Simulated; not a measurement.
# Run report: SiH3, geometry relaxation

SiH3, multiplicity 2, computed with wB97X-V/def2-SVP, UKS.

Figures and captions count atoms from 1; the log counts them from 0 in places.

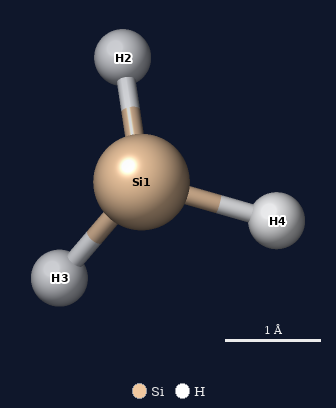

Fig. 1: The structure as given in the input (ball-and-stick view, seen at a tilt; atoms are numbered from 1 in the order of the input).

**The input**
```yaml
crystal:
  periodic: [false, false, false]
  atoms:
    - symbol: Si
      position_ang: [-0.287900, -1.859400, 1.294000]
    - symbol: H
      position_ang: [0.686800, -2.984600, 1.283800]
    - symbol: H
      position_ang: [-1.611000, -2.377800, 0.854700]
    - symbol: H
      position_ang: [-0.413000, -1.355000, 2.687900]
basis:
  gaussian:
    orbitals: def2-SVP
relax: {}
hamiltonian:
  xc: {name: wB97X-V}
magnetization:
  spin_polarized: true
  initial_magnetization: 1
```

Run on 1 thread of Arm Neoverse V2, 24 GiB of memory available, shared host.

Run as:
```bash
dft run job.yaml --threads 1 --pin off --max-ram 3480MiB --events-out events.jsonl --progress --plain --runs-dir runs
```

**Output**
```
The last accepted step is kept in runs//last_step.txt (removed where the run ends without a failure and the disk answers)
Functional definition: wB97X-V
  name "wB97X-V"
  parameter omega = 0.3/bohr
  parameter cx = 0.167
  parameter cx1 = 0.603
  parameter cx2 = 1.194
  parameter css0 = 0.556
  parameter css1 = -0.257
  parameter cos0 = 1.219
  parameter cos1 = -1.850
  parameter b = 6.0
  parameter c = 0.01
  exchange = spin_sum(e_x_unif_sr(omega)*poly(b97_u_x, 1 - cx, cx1, cx2)) + cx*exact_x_sr(omega) + exact_x_lr(omega)
  correlation = spin_sum(e_c_pw_same_spin*poly(b97_u_same, css0, css1))
      + integral(e_c_pw_opposite_spin*poly(b97_u_opposite, cos0, cos1)) + vv10(b, c)
338 factors; integrals over basis functions are off by at most 1.5e-4 eV
150 factors; integrals over basis functions are off by at most 8.7e-7 eV
mean field evaluation 1: about -7920.5383 eV, gradient 4.2e0 eV
mean field evaluation 2: about -7920.7151 eV, gradient 1.1e0 eV
mean field evaluation 4: about -7920.7320 eV, gradient 8.0e-2 eV
mean field evaluation 8: about -7920.7348 eV, gradient 1.5e-3 eV
mean field -7920.73475706 eV, -291.0816334550 hartree, gradient 7.7e-5 eV, S^2 0.751053; 0 other end points of the search recorded, 0 dependent functions left out
the calculation of the forces begins
reference -7920.73475633 eV, -291.0816334284 hartree; 9, 8 occupied and 24, 25 virtual orbitals, 338 factors
relax step   1: F+E_penalty+E_count = -7920.73475706 eV  Δ(F+E_penalty+E_count) = +0.000e0 eV  max|allowed force component| = 2.311e-1 eV/Å  Δτ_max = 0.0000 Å  (21 SCF iters, accepted)
these checks for a lower state are left out or cut short: starts, cluster_reference, orbital_swaps, neighbouring_geometries, increment
338 factors; integrals over basis functions are off by at most 1.5e-4 eV
150 factors; integrals over basis functions are off by at most 8.7e-7 eV
mean field evaluation 16: about -7920.7487 eV, gradient 1.2e-5 eV
mean field -7920.74868804 eV, -291.0821454092 hartree, gradient 1.3e-5 eV, S^2 0.751258; 0 other end points of the search recorded, 0 dependent functions left out
the calculation of the forces begins
reference -7920.74868732 eV, -291.0821453828 hartree; 9, 8 occupied and 24, 25 virtual orbitals, 338 factors
relax step   2: F+E_penalty+E_count = -7920.74868804 eV  Δ(F+E_penalty+E_count) = -1.393e-2 eV  max|allowed force component| = 8.444e-2 eV/Å  Δτ_max = 0.0618 Å  (23 SCF iters, accepted)
these checks for a lower state are left out or cut short: starts, cluster_reference, orbital_swaps, neighbouring_geometries, increment
338 factors; integrals over basis functions are off by at most 1.5e-4 eV
150 factors; integrals over basis functions are off by at most 8.7e-7 eV
mean field -7920.75074481 eV, -291.0822209942 hartree, gradient 1.9e-5 eV, S^2 0.751194; 0 other end points of the search recorded, 0 dependent functions left out
the calculation of the forces begins
reference -7920.75074409 eV, -291.0822209678 hartree; 9, 8 occupied and 24, 25 virtual orbitals, 338 factors
relax step   3: F+E_penalty+E_count = -7920.75074481 eV  Δ(F+E_penalty+E_count) = -2.057e-3 eV  max|allowed force component| = 9.767e-3 eV/Å  Δτ_max = 0.0154 Å  (22 SCF iters, accepted)
338 factors; integrals over basis functions are off by at most 1.5e-4 eV
150 factors; integrals over basis functions are off by at most 8.7e-7 eV
mean field evaluation 32: about -7920.7507 eV, gradient 1.3e-3 eV
```

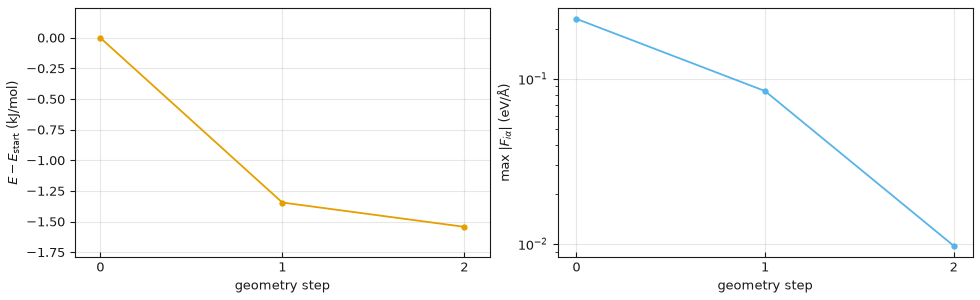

Fig. 2: Progress of the relaxation, step by step (the first geometry is step 0 here and step 1 in the log).

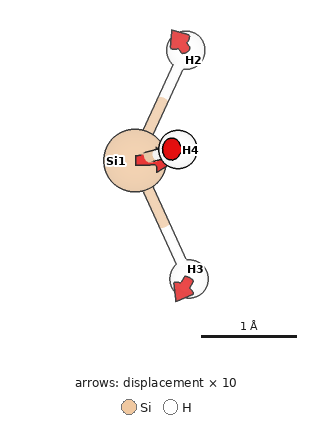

Fig. 3: The starting structure with the displacements as red arrows, magnified 10 times (ball-and-stick view, seen at an oblique angle). The two geometries are laid on each other by the best rigid fit. The largest move after the best rigid fit is that of Si1, 0.046 Å. By element the largest moves are Si 0.046 Å, H 0.031 Å. Distances before and after: Si1–H2 1.489 → 1.493 Å. Among the angles that change: H2–Si1–H3 108.5° → 111.1°, H2–Si1–H4 108.5° → 111.1°. The energy falls by 1.54 kJ/mol in 2 geometry steps. The largest force component goes from 0.23 to 0.0098 eV/Å. (Atoms are counted from 1 in the order of the input.)

```
mean field -7920.75074481 eV, -291.0822209942 hartree, gradient 1.9e-5 eV, S^2 0.751194; 1 other end points of the search recorded, 0 dependent functions left out
the calculation of the forces begins
reference -7920.75074409 eV, -291.0822209678 hartree; 9, 8 occupied and 24, 25 virtual orbitals, 338 factors
Total energy: -7920.75074409 eV, -291.0822209678 hartree
Atom 0 at    -0.301405    -1.893895     1.321911 Å, force     0.000111    -0.007963     0.004923 eV/Å
Atom 1 at     0.713757    -2.987453     1.268219 Å, force    -0.009733     0.009767     0.000897 eV/Å
Atom 2 at    -1.629140    -2.368533     0.831435 Å, force     0.009092     0.002848     0.003883 eV/Å
Atom 3 at    -0.408311    -1.326919     2.698835 Å, force     0.000530    -0.004652    -0.009703 eV/Å
Dipole moment:     0.002897     0.007071    -0.005849 e Å
```

**Trajectory as extended XYZ (Å, eV, eV/Å), 3 frames, from step=1 to step=3**
```
4
Properties=species:S:1:pos:R:3:forces:R:3 step=1 energy=-7920.73476
Si   -0.2879   -1.8594    1.2940   -0.0685  -0.2311   0.1763
H     0.6868   -2.9846    1.2838    0.1656  -0.0093  -0.1012
H    -1.6110   -2.3778    0.8547   -0.1271   0.0552  -0.1547
H    -0.4130   -1.3550    2.6879    0.0301   0.1853   0.0796
4
Properties=species:S:1:pos:R:3:forces:R:3 step=2 energy=-7920.74869
Si   -0.3060   -1.9053    1.3312    0.0242   0.0468  -0.0406
H     0.7233   -2.9889    1.2628   -0.0844   0.0354   0.0350
H    -1.6356   -2.3655    0.8234    0.0680  -0.0089   0.0609
H    -0.4068   -1.3172    2.7029   -0.0078  -0.0733  -0.0553
4
Properties=species:S:1:pos:R:3:forces:R:3 step=3 energy=-7920.75075
Si   -0.3014   -1.8939    1.3219    0.0001  -0.0080   0.0049
H     0.7138   -2.9875    1.2682   -0.0097   0.0098   0.0009
H    -1.6291   -2.3685    0.8314    0.0091   0.0028   0.0039
H    -0.4083   -1.3269    2.6988    0.0005  -0.0047  -0.0097
```

**Key numbers**

```csv
quantity,value
outcome,converged
total energy,−291.082221 hartree
basis functions,33
largest force,0.014 eV/Å
⟨S²⟩,0.751
SCF solution under orbital rotations,stable
dipole moment,0.05 D
wall time,8.4 s
peak memory,0.13 GiB
```
